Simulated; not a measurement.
# Sr on Pb(100): the work function

The potential energy of an electron, averaged over planes parallel to the surface, for a clean slab of Pb(100) and one with Sr on its upper face (PBE). Zero is each slab's Fermi level.

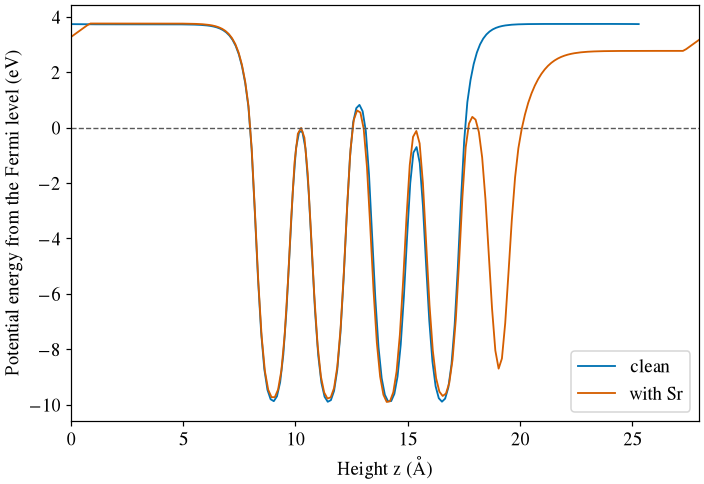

There is one Sr atom to 24.5 Å² of surface. Sr lowers the work function of the covered face from 3.74 to 2.77 eV; the bare lower face of the same slab stays at 3.76 eV. A drop means that the layer carries a dipole with its positive end outwards, of 0.13 e Å for each adsorbate. The slopes at the cell's edges are the counter-step of the dipole correction.

Unless a measurement is named, the values are calculated.

Run times and hardware (PBE, cutoff 420 eV), all on 4 threads of Arm Neoverse V1, shared host:

| run | formula | atoms | k-mesh | wall time |
| --- | --- | --- | --- | --- |
| relaxation of atoms | Pb | 4 | 9×9×1 | 9.6 s |
| relaxation of atoms and DOS | SrPb8 | 18 | 5×5×1 | 3.3 min |
